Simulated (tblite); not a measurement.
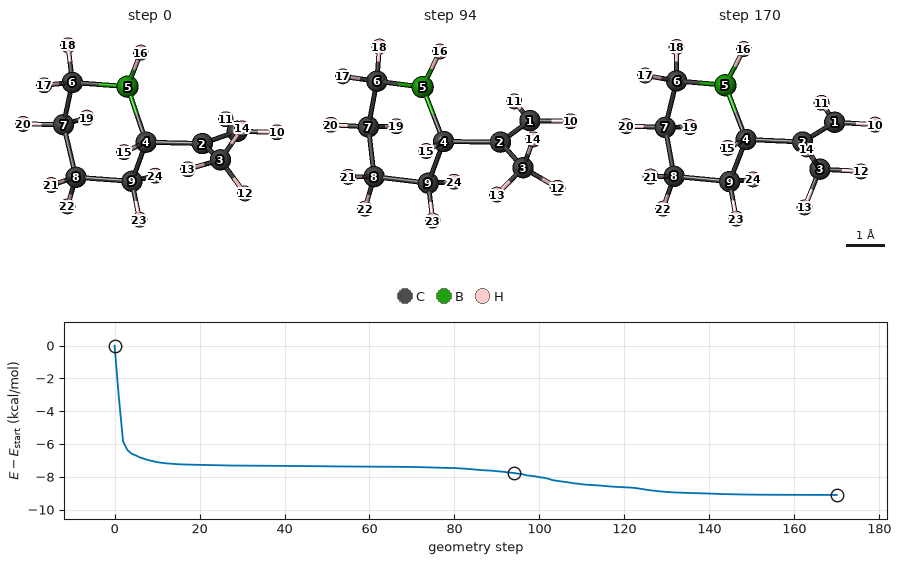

Frames of a relaxation of C8H15B, marked on the history of the run. Style: ball-and-stick. Shown at a tilt.

Level of theory: tblite, GFN2-xTB geometry optimisation, gas phase. 

### What happens along the run?

The atom that moves furthest after the best rigid fit is H13 (1.37 Å). Largest moves by element: H 1.37 Å, C 0.30 Å, B 0.11 Å. Near-neighbour distances that change, for instance: C2–C3 1.527 → 1.498 Å, C3–H13 1.117 → 1.090 Å, B5–C6 1.597 → 1.572 Å, C4–H15 1.121 → 1.101 Å. Bond angles that change, for instance: C1–C2–C3 118.2° → 122.3°, B5–C6–C7 111.0° → 115.0°, H17–C6–H18 108.6° → 105.0°. Among other motions, torsion angles change about C2–C3 by about 55°. After 170 geometry steps the energy has fallen by 9.10 kcal/mol. The run took 2.4 s on 1 thread of Arm Neoverse N1, on a shared host. From step 0 to 94: H13 moves most (0.81 Å), energy −7.76 kcal/mol. From step 94 to 170: H14 moves most (0.76 Å), energy −1.34 kcal/mol.
